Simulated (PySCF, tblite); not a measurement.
**CH₇GeOSi−: a rotation path, then NMR shifts on frames**

How do NMR shifts of CH₇GeOSi− (`C[SiH2][O][GeH2-]`) change as the atoms move?

Programs: tblite 0.8.0 and PySCF 2.14.0, with density-fitted response routines of our own. Each step states its level of theory. These are calculated values for one molecule in the gas phase, unless marked as measured. Atoms count from 0, in the outputs and in this text.

## Step 1: Starting geometry

11 atoms, charge -1, multiplicity 1; geometry from: GFN2-xTB.

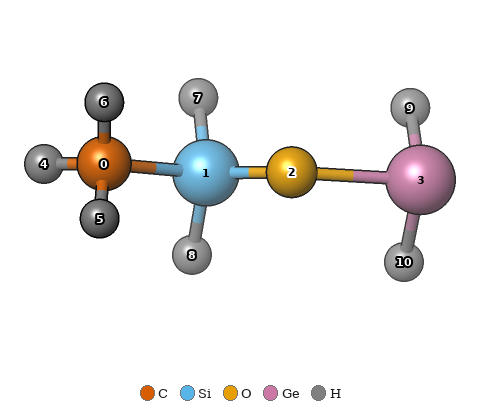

The starting geometry (carbon orange, silicon blue, oxygen amber, germanium pink, hydrogen grey), atoms numbered.

## Step 2: The rotation path with GFN2-xTB

Job settings and geometry (Å):

```
{"job": {"kind": "neb", "xc": "GFN2-xTB", "basis": "xTB", "atoms": [0, 1, 2, 3], "turn": 120}, "charge": -1, "multiplicity": 1}
C     -2.005283     0.106276     0.253349
Si    -0.167500    -0.051282    -0.230234
O      0.712460     0.125797     1.053936
Ge     2.707331     0.079078     1.276193
H     -2.629277    -0.015657    -0.627921
H     -2.302236    -0.649573     0.974027
H     -2.229564     1.077462     0.683820
H      0.045011     0.963806    -1.287401
H     -0.053093    -1.368515    -0.897737
H      3.012356     1.013424    -0.119684
H      2.915220    -1.278145     0.262205
```

With the program's defaults for keys left out, this is: GFN2-xTB climbing-image nudged elastic band, gas phase.

On the command line:

```bash
OMP_NUM_THREADS=1 python probes_run.py task.json out
```

One launch serves the whole session: the jobs run in the order shown.

Output:

```text
image   E - E0 / eV
  0      -0.0000
  1       0.0066
  2       0.0248
  3       0.0482
  4       0.0660
  5       0.0726
  6       0.0719
  7       0.0721
  8       0.0577
```

The final band, with the dihedral C0–Si1–O2–Ge3:

```
image  dihedral (°)  energy (eV)  energy (kcal/mol)
    0           180        0.000                0.0
    1           194        0.007                0.2
    2           209        0.025                0.6
    3           227        0.048                1.1
    4           246        0.066                1.5
    5           265        0.073                1.7
    6           282        0.072                1.7
    7           297        0.072                1.7
    8           309        0.058                1.3
```

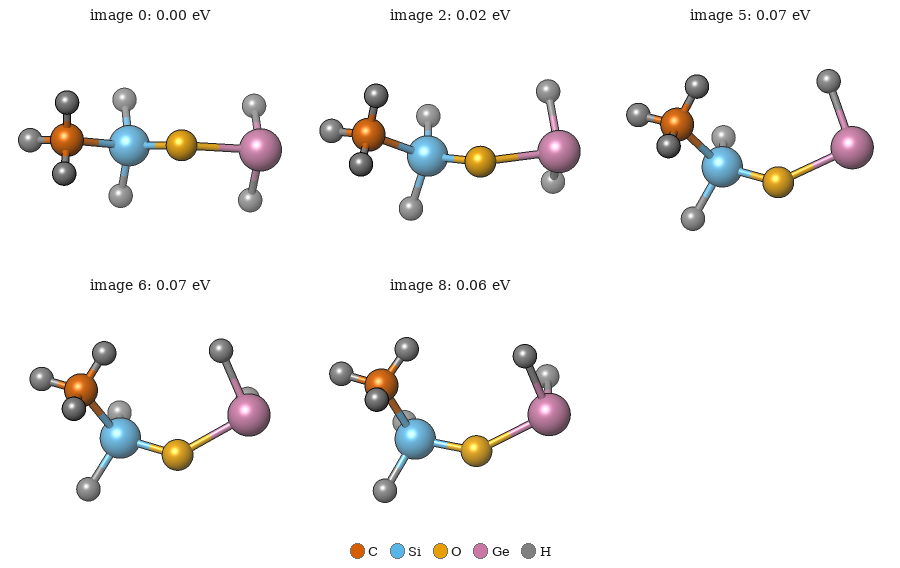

Images along the band.

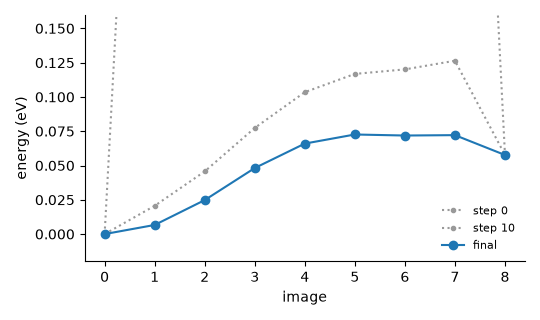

Energy along the band, early and final.

## Step 3: NMR shieldings: image 0, PBE0/pcSseg-1

Job settings and geometry (Å):

```
{"job": {"kind": "nmr", "xc": "PBE0", "basis": "pcSseg-1", "pop": false}, "charge": -1, "multiplicity": 1}
C     -2.005300     0.106300     0.253300
Si    -0.167500    -0.051300    -0.230200
O      0.712500     0.125800     1.053900
Ge     2.707300     0.079100     1.276200
H     -2.629300    -0.015700    -0.627900
H     -2.302200    -0.649600     0.974000
H     -2.229600     1.077500     0.683800
H      0.045000     0.963800    -1.287400
H     -0.053100    -1.368500    -0.897700
H      3.012400     1.013400    -0.119700
H      2.915200    -1.278100     0.262200
```

With the program's defaults for keys left out, this is: GIAO PBE0/pcSseg-1 NMR shielding, non-relativistic, gas phase.

Output:

```text
coarse grid: 41496 points
cycle   1  E = -2483.1556002531  dE = -7.142e-01  |g| = 1.188e+00  |ddm| = 2.929e+00
cycle   2  E = -2482.4966993004  dE =  6.589e-01  |g| = 2.075e+00  |ddm| = 3.311e+00
cycle   3  E = -2483.3240620480  dE = -8.274e-01  |g| = 3.983e-01  |ddm| = 2.849e+00
cycle   4  E = -2483.3518727321  dE = -2.781e-02  |g| = 1.005e-01  |ddm| = 3.628e-01
cycle   5  E = -2483.3532065891  dE = -1.334e-03  |g| = 2.069e-02  |ddm| = 1.114e-01
cycle   6  E = -2483.3533074405  dE = -1.009e-04  |g| = 3.258e-03  |ddm| = 3.035e-02
cycle   7  E = -2483.3533099006  dE = -2.460e-06  |g| = 9.179e-04  |ddm| = 3.865e-03
final grid: 84984 points
cycle   8  E = -2483.3532687260  dE =  3.231e-08  |g| = 1.152e-03  |ddm| = 2.212e-03
cycle   9  E = -2483.3532685165  dE =  2.095e-07  |g| = 1.596e-03  |ddm| = 2.437e-03
cycle  10  E = -2483.3532689245  dE = -4.080e-07  |g| = 2.835e-04  |ddm| = 1.469e-03
cycle  11  E = -2483.3532689382  dE = -1.369e-08  |g| = 1.622e-05  |ddm| = 2.118e-04
cycle  12  E = -2483.3532689382  dE = -6.821e-11  |g| = 2.831e-06  |ddm| = 2.325e-05
converged SCF energy = -2483.3532689382

GIAO shielding tensors (ppm)
atom      isotropic    diamagn.    paramagn.     s11        s22        s33       span
  0 C      183.861     253.688     -69.827    169.845    187.472    194.266     24.422
  1 Si     389.620     879.470    -489.851    325.497    344.872    498.490    172.993
  2 O      335.919     396.852     -60.933    269.476    308.048    430.234    160.758
  3 Ge    1399.500    2752.437   -1352.937    908.145   1412.829   1877.526    969.382
  4 H       32.845      31.466       1.379     29.405     29.512     39.618     10.213
  5 H       31.824      31.643       0.180     28.246     29.848     37.377      9.131
  6 H       31.824      31.682       0.143     28.247     29.848     37.378      9.132
  7 H       26.899      30.708      -3.809     23.395     25.977     31.325      7.930
  8 H       26.898      30.694      -3.796     23.393     25.978     31.323      7.930
  9 H       24.993      27.579      -2.585     18.864     24.987     31.128     12.264
 10 H       24.993      27.571      -2.577     18.863     24.988     31.130     12.267
```

Wall time 19 s (1 thread of Intel Xeon Platinum 8488C, shared host); peak memory 0.66 GiB.

The references, computed at this level on geometries of the same kind, shield at (ppm): 1H TMS 31.72, 13C TMS 186.9, 29Si TMS 349.2, 17O H2O 336.1, 73Ge GeMe4 1331. Their shielding less the atom's gives the shift. The references are single molecules in the gas phase, so shifts against H2O, NH3, PH3, H3PO4 or CFCl3 are not on the usual liquid scales and can be off by tens of ppm. Each atom is listed at this fixed geometry, with no averaging over motion; a spectrum would average atoms that exchange fast.

```
atoms                               environment  σ (ppm)  δ (ppm)
   C0                methyl carbon bonded to Si    183.9      3.1
   H9       hydrogen on a germanium bonded to O    24.99     6.72
  H10       hydrogen on a germanium bonded to O    24.99     6.72
   H8      hydrogen on a silicon bonded to C, O    26.90     4.82
   H7      hydrogen on a silicon bonded to C, O    26.90     4.82
   H5  hydrogen on a methyl carbon bonded to Si    31.82    -0.11
   H6  hydrogen on a methyl carbon bonded to Si    31.82    -0.11
   H4  hydrogen on a methyl carbon bonded to Si    32.85    -1.13
  Si1               silicon bonded to C, O, 2 H    389.6    -40.5
   O2                   oxygen bonded to Ge, Si    335.9      0.2
  Ge3                germanium bonded to O, 2 H     1400      -69
```

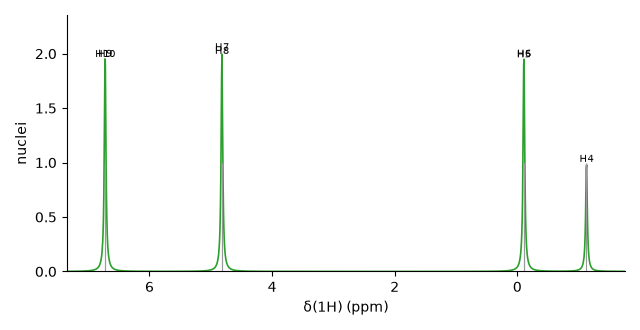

1H lines at the computed shifts, without couplings. Lines are broadened to a width of 0.03 ppm (Lorentzian).

## Step 4: Nuclear shieldings: image 2, PBE0/pcSseg-1

Job settings and geometry (Å):

```
{"job": {"kind": "nmr", "xc": "PBE0", "basis": "pcSseg-1", "pop": false}, "charge": -1, "multiplicity": 1}
C     -1.953900     0.221800     0.238700
Si    -0.184800    -0.322100    -0.221800
O      0.716800    -0.293000     1.060400
Ge     2.685300     0.026200     1.278400
H     -2.593700     0.200200    -0.639600
H     -2.394300    -0.435500     0.982700
H     -1.973000     1.231300     0.638600
H      0.207400     0.543400    -1.350500
H     -0.318700    -1.690700    -0.786800
H      2.699300     1.393800     0.253500
H      3.115000    -0.872600    -0.113000
```

Method: GIAO PBE0/pcSseg-1 NMR shielding, non-relativistic, gas phase.

Output:

```text
coarse grid: 41496 points
cycle   1  E = -2483.1547034959  dE = -7.166e-01  |g| = 1.188e+00  |ddm| = 2.928e+00
cycle   2  E = -2482.5039999400  dE =  6.507e-01  |g| = 2.067e+00  |ddm| = 3.298e+00
cycle   3  E = -2483.3232587978  dE = -8.193e-01  |g| = 3.975e-01  |ddm| = 2.835e+00
cycle   4  E = -2483.3509795174  dE = -2.772e-02  |g| = 1.001e-01  |ddm| = 3.624e-01
cycle   5  E = -2483.3523131734  dE = -1.334e-03  |g| = 2.031e-02  |ddm| = 1.098e-01
cycle   6  E = -2483.3524105310  dE = -9.736e-05  |g| = 3.238e-03  |ddm| = 2.986e-02
cycle   7  E = -2483.3524129856  dE = -2.455e-06  |g| = 9.118e-04  |ddm| = 3.865e-03
final grid: 84984 points
cycle   8  E = -2483.3524617498  dE =  2.841e-08  |g| = 1.139e-03  |ddm| = 2.319e-03
cycle   9  E = -2483.3524615400  dE =  2.098e-07  |g| = 1.590e-03  |ddm| = 2.409e-03
cycle  10  E = -2483.3524619412  dE = -4.012e-07  |g| = 2.802e-04  |ddm| = 1.461e-03
cycle  11  E = -2483.3524619546  dE = -1.337e-08  |g| = 1.557e-05  |ddm| = 2.073e-04
cycle  12  E = -2483.3524619547  dE = -5.821e-11  |g| = 3.025e-06  |ddm| = 2.370e-05
converged SCF energy = -2483.3524619547

GIAO shielding tensors (ppm)
atom      isotropic    diamagn.    paramagn.     s11        s22        s33       span
  0 C      183.957     253.787     -69.830    169.935    187.164    194.772     24.838
  1 Si     387.231     879.455    -492.224    318.206    350.162    493.324    175.119
  2 O      343.489     397.143     -53.654    283.202    328.485    418.779    135.578
  3 Ge    1380.326    2752.395   -1372.069    866.060   1428.493   1846.424    980.364
  4 H       32.856      31.463       1.393     29.336     29.542     39.690     10.354
  5 H       31.841      31.433       0.408     28.297     29.762     37.463      9.166
  6 H       31.828      32.015      -0.187     28.205     30.028     37.250      9.045
  7 H       26.813      30.796      -3.982     23.320     26.477     30.643      7.323
  8 H       26.782      30.464      -3.682     23.108     25.481     31.756      8.648
  9 H       24.910      27.722      -2.812     18.628     25.128     30.973     12.344
 10 H       24.933      27.474      -2.541     18.720     24.994     31.086     12.367
```

Wall time 14 s (1 thread of Intel Xeon Platinum 8488C, shared host); peak memory 0.72 GiB.

Key values: δ C0 3.0, Si1 -38.1, O2 -7.4, Ge3 -49, H9 6.81, H10 6.78 ppm.

## Step 5: Shielding tensors: image 5, PBE0/pcSseg-1

Job settings and geometry (Å):

```
{"job": {"kind": "nmr", "xc": "PBE0", "basis": "pcSseg-1", "pop": false}, "charge": -1, "multiplicity": 1}
C     -1.702200     0.380300     0.232100
Si    -0.229000    -0.698000    -0.324200
O      0.827000    -0.924800     0.814600
Ge     2.537500     0.021100     1.281200
H     -2.427800     0.509700    -0.568300
H     -2.221400    -0.065000     1.077600
H     -1.361400     1.365400     0.538000
H      0.247500    -0.106200    -1.588800
H     -0.781900    -2.036300    -0.672400
H      1.967000     1.606700     0.875200
H      3.150100    -0.050200    -0.324300
```

With the program's defaults for keys left out, this is: GIAO PBE0/pcSseg-1 NMR shielding, non-relativistic, gas phase.

Output:

```text
coarse grid: 41496 points
cycle   1  E = -2483.1542424154  dE = -7.331e-01  |g| = 1.188e+00  |ddm| = 2.934e+00
cycle   2  E = -2482.5049205846  dE =  6.493e-01  |g| = 2.065e+00  |ddm| = 3.257e+00
cycle   3  E = -2483.3211330074  dE = -8.162e-01  |g| = 4.038e-01  |ddm| = 2.796e+00
cycle   4  E = -2483.3499983947  dE = -2.887e-02  |g| = 9.986e-02  |ddm| = 3.646e-01
cycle   5  E = -2483.3513723425  dE = -1.374e-03  |g| = 1.956e-02  |ddm| = 1.099e-01
cycle   6  E = -2483.3514633130  dE = -9.097e-05  |g| = 3.271e-03  |ddm| = 2.961e-02
cycle   7  E = -2483.3514659338  dE = -2.621e-06  |g| = 8.340e-04  |ddm| = 4.149e-03
final grid: 84984 points
cycle   8  E = -2483.3514694300  dE = -3.181e-08  |g| = 1.017e-03  |ddm| = 2.279e-03
cycle   9  E = -2483.3514692900  dE =  1.400e-07  |g| = 1.376e-03  |ddm| = 2.118e-03
cycle  10  E = -2483.3514695788  dE = -2.888e-07  |g| = 2.470e-04  |ddm| = 1.247e-03
cycle  11  E = -2483.3514695896  dE = -1.079e-08  |g| = 1.732e-05  |ddm| = 1.868e-04
cycle  12  E = -2483.3514695897  dE = -7.549e-11  |g| = 3.427e-06  |ddm| = 2.335e-05
converged SCF energy = -2483.3514695897

GIAO shielding tensors (ppm)
atom      isotropic    diamagn.    paramagn.     s11        s22        s33       span
  0 C      185.935     254.506     -68.571    171.493    190.830    195.482     23.989
  1 Si     386.332     879.084    -492.752    317.942    351.181    489.873    171.930
  2 O      337.993     396.690     -58.697    266.596    320.127    427.258    160.663
  3 Ge    1373.379    2752.666   -1379.287    858.733   1437.265   1824.139    965.406
  4 H       32.866      31.507       1.359     29.033     29.748     39.817     10.784
  5 H       32.007      31.503       0.504     28.388     29.716     37.918      9.530
  6 H       31.424      32.564      -1.141     27.330     30.236     36.705      9.375
  7 H       26.774      30.563      -3.789     23.327     26.079     30.917      7.590
  8 H       26.492      29.974      -3.482     22.558     24.875     32.043      9.486
  9 H       24.834      28.086      -3.252     18.452     25.550     30.499     12.047
 10 H       24.826      27.561      -2.734     18.742     24.754     30.983     12.241
```

It took 18 s on 1 thread of Intel Xeon Platinum 8488C, shared host; peak memory 0.72 GiB.

In short: δ C0 1.0, Si1 -37.2, O2 -1.9, Ge3 -42, H10 6.89, H9 6.88 ppm.

## Step 6: Nuclear shieldings: image 6, PBE0/pcSseg-1

Job settings and geometry (Å):

```
{"job": {"kind": "nmr", "xc": "PBE0", "basis": "pcSseg-1", "pop": false}, "charge": -1, "multiplicity": 1}
C     -1.583400     0.422700     0.220800
Si    -0.241200    -0.798900    -0.364900
O      0.878000    -1.069000     0.703100
Ge     2.470600     0.020600     1.270600
H     -2.342900     0.597600    -0.538700
H     -2.087000     0.057900     1.113400
H     -1.128500     1.377200     0.468800
H      0.208100    -0.313300    -1.686100
H     -0.907100    -2.109500    -0.602500
H      1.700300     1.574100     1.095500
H      3.038500     0.243200    -0.339400
```

Method: GIAO PBE0/pcSseg-1 NMR shielding, non-relativistic, gas phase.

Output:

```text
coarse grid: 41496 points
cycle   1  E = -2483.1546625062  dE = -7.363e-01  |g| = 1.187e+00  |ddm| = 2.937e+00
cycle   2  E = -2482.5040301578  dE =  6.506e-01  |g| = 2.066e+00  |ddm| = 3.251e+00
cycle   3  E = -2483.3211435470  dE = -8.171e-01  |g| = 4.051e-01  |ddm| = 2.786e+00
cycle   4  E = -2483.3502884745  dE = -2.914e-02  |g| = 9.991e-02  |ddm| = 3.638e-01
cycle   5  E = -2483.3516773333  dE = -1.389e-03  |g| = 1.955e-02  |ddm| = 1.116e-01
cycle   6  E = -2483.3517688433  dE = -9.151e-05  |g| = 3.279e-03  |ddm| = 2.999e-02
cycle   7  E = -2483.3517715332  dE = -2.690e-06  |g| = 7.842e-04  |ddm| = 4.331e-03
final grid: 84984 points
cycle   8  E = -2483.3517871201  dE = -1.512e-08  |g| = 9.602e-04  |ddm| = 2.151e-03
cycle   9  E = -2483.3517869527  dE =  1.673e-07  |g| = 1.376e-03  |ddm| = 2.025e-03
cycle  10  E = -2483.3517872568  dE = -3.041e-07  |g| = 2.567e-04  |ddm| = 1.253e-03
cycle  11  E = -2483.3517872681  dE = -1.130e-08  |g| = 1.739e-05  |ddm| = 1.906e-04
cycle  12  E = -2483.3517872682  dE = -7.913e-11  |g| = 3.697e-06  |ddm| = 2.373e-05
converged SCF energy = -2483.3517872682

GIAO shielding tensors (ppm)
atom      isotropic    diamagn.    paramagn.     s11        s22        s33       span
  0 C      187.331     254.720     -67.389    172.970    192.359    196.664     23.693
  1 Si     388.173     878.970    -490.797    323.558    350.451    490.510    166.952
  2 O      331.807     396.261     -64.454    251.023    305.324    439.073    188.050
  3 Ge    1391.763    2752.967   -1361.204    903.179   1442.004   1830.108    926.929
  4 H       32.899      31.545       1.354     28.965     29.848     39.884     10.919
  5 H       32.110      31.632       0.478     28.400     29.758     38.171      9.770
  6 H       31.029      32.643      -1.614     26.427     30.198     36.463     10.037
  7 H       26.819      30.416      -3.597     23.326     25.811     31.322      7.996
  8 H       26.461      29.820      -3.360     22.519     24.776     32.087      9.569
  9 H       24.855      28.233      -3.378     18.416     25.859     30.289     11.873
 10 H       24.905      27.699      -2.794     18.962     24.657     31.096     12.134
```

Wall time 14 s (1 thread of Intel Xeon Platinum 8488C, shared host); peak memory 0.79 GiB.

In short: δ C0 -0.4, Si1 -39.0, O2 4.3, Ge3 -61, H9 6.86, H10 6.81 ppm.

## Step 7: Shielding tensors: image 8, PBE0/pcSseg-1

Job settings and geometry (Å):

```
{"job": {"kind": "nmr", "xc": "PBE0", "basis": "pcSseg-1", "pop": false}, "charge": -1, "multiplicity": 1}
C     -1.507100     0.462500     0.143900
Si    -0.309000    -0.904300    -0.427000
O      0.985000    -1.075400     0.440900
Ge     2.531500    -0.043600     1.236400
H     -2.301100     0.649400    -0.577300
H     -1.975400     0.210900     1.093100
H     -0.957400     1.387700     0.288700
H     -0.055800    -0.652800    -1.867100
H     -1.053200    -2.193300    -0.350000
H      1.657600     1.423100     1.596000
H      2.990400     0.738500    -0.236900
```

Method: GIAO PBE0/pcSseg-1 NMR shielding, non-relativistic, gas phase.

Output:

```text
coarse grid: 41496 points
cycle   1  E = -2483.1519199052  dE = -7.497e-01  |g| = 1.190e+00  |ddm| = 2.934e+00
cycle   2  E = -2482.4986338715  dE =  6.533e-01  |g| = 2.072e+00  |ddm| = 3.340e+00
cycle   3  E = -2483.3192543305  dE = -8.206e-01  |g| = 4.078e-01  |ddm| = 2.868e+00
cycle   4  E = -2483.3485472257  dE = -2.929e-02  |g| = 9.948e-02  |ddm| = 3.686e-01
cycle   5  E = -2483.3499321677  dE = -1.385e-03  |g| = 1.876e-02  |ddm| = 1.094e-01
cycle   6  E = -2483.3500155907  dE = -8.342e-05  |g| = 3.248e-03  |ddm| = 2.903e-02
cycle   7  E = -2483.3500182786  dE = -2.688e-06  |g| = 7.460e-04  |ddm| = 4.445e-03
final grid: 84984 points
cycle   8  E = -2483.3499943394  dE = -2.612e-08  |g| = 8.973e-04  |ddm| = 2.047e-03
cycle   9  E = -2483.3499941890  dE =  1.504e-07  |g| = 1.295e-03  |ddm| = 1.905e-03
cycle  10  E = -2483.3499944597  dE = -2.707e-07  |g| = 2.421e-04  |ddm| = 1.185e-03
cycle  11  E = -2483.3499944698  dE = -1.008e-08  |g| = 1.765e-05  |ddm| = 1.830e-04
cycle  12  E = -2483.3499944699  dE = -7.140e-11  |g| = 3.767e-06  |ddm| = 2.259e-05
converged SCF energy = -2483.3499944699

GIAO shielding tensors (ppm)
atom      isotropic    diamagn.    paramagn.     s11        s22        s33       span
  0 C      187.575     255.107     -67.531    176.652    191.633    194.441     17.790
  1 Si     393.522     878.793    -485.271    333.005    354.442    493.119    160.114
  2 O      329.278     396.055     -66.777    235.632    310.876    441.325    205.692
  3 Ge    1396.577    2752.431   -1355.854    924.372   1423.138   1842.222    917.849
  4 H       32.840      31.534       1.306     28.907     29.888     39.726     10.819
  5 H       32.044      31.897       0.147     28.359     29.641     38.132      9.773
  6 H       31.015      32.893      -1.878     26.470     30.072     36.501     10.031
  7 H       26.765      30.089      -3.325     22.914     25.544     31.837      8.922
  8 H       26.486      29.566      -3.079     22.586     24.918     31.956      9.370
  9 H       24.692      28.016      -3.324     18.213     25.652     30.212     11.999
 10 H       24.782      27.612      -2.830     18.819     24.505     31.023     12.204
```

Run time: 15 s. Hardware: 1 thread of Intel Xeon Platinum 8488C, shared host; peak memory 0.72 GiB.

In short: δ C0 -0.7, Si1 -44.4, O2 6.8, Ge3 -66, H9 7.02, H10 6.93 ppm.

## Step 8: Side by side: NMR shifts

Shifts (ppm) of some atoms, chosen among heavy atoms and hydrogens apart, with basis size and wall time:

```
  frame    C0    H9    H8     H6    Si1    O2  Ge3  functions  time
image 0   3.1  6.72  4.82  -0.11  -40.5   0.2  -69        134  19 s
image 2   3.0  6.81  4.93  -0.11  -38.1  -7.4  -49        134  14 s
image 5   1.0  6.88  5.23   0.29  -37.2  -1.9  -42        134  18 s
image 6  -0.4  6.86  5.26   0.69  -39.0   4.3  -61        134  14 s
image 8  -0.7  7.02  5.23   0.70  -44.4   6.8  -66        134  15 s
```

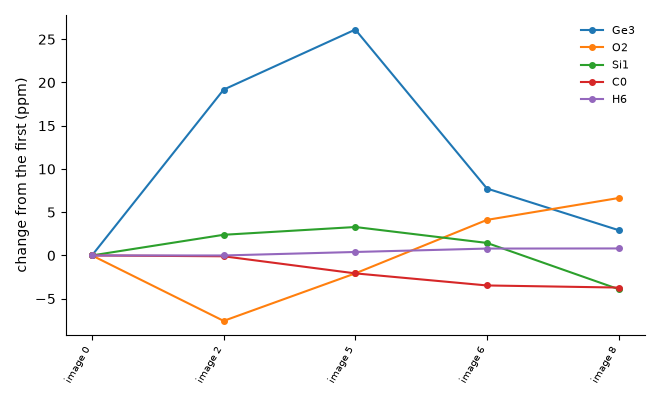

How five of the tabulated atoms move from run to run.

## Step 9: Summary of results

```
                                          quantity                                            value
                                           barrier               0.073 eV (1.7 kcal/mol) at image 5
                             end to end (GFN2-xTB)                                         0.058 eV
   13C shifts against TMS (PBE0/pcSseg-1, image 0)                                          3.1 ppm
    1H shifts against TMS (PBE0/pcSseg-1, image 0)  6.72, 6.72, 4.82, 4.82, -0.11, -0.11, -1.13 ppm
  29Si shifts against TMS (PBE0/pcSseg-1, image 0)                                        -40.5 ppm
   17O shifts against H2O (PBE0/pcSseg-1, image 0)                                          0.2 ppm
73Ge shifts against GeMe4 (PBE0/pcSseg-1, image 0)                                          -69 ppm
                         range of the shift of Ge3                                   -69 to -42 ppm
```

What this shows: Along the band the dihedral turns by 129°, and the top (dihedral 265°) lies 1.7 kcal/mol above the start (GFN2-xTB, rough), so at room temperature this motion is fast. The top was not checked by a frequency run. Shifts at one fixed geometry are not the observed spectrum, which averages over the motion. In the first frame run (image 0): Shielding is most anisotropic at Ge3 (span 969 ppm, paramagnetic term -1353 ppm). In ppm, Ge3 moves most: its shift spreads over 26 ppm, from -69 (image 0) to -42 (image 5). Spin-orbit coupling is left out, which matters for shieldings and couplings at and beside the heavy atoms. At PBE0/pcSseg-1 the highest of the frames run is image 8, not the band's top, so the GFN2-xTB barrier is not borne out there and is unsure.
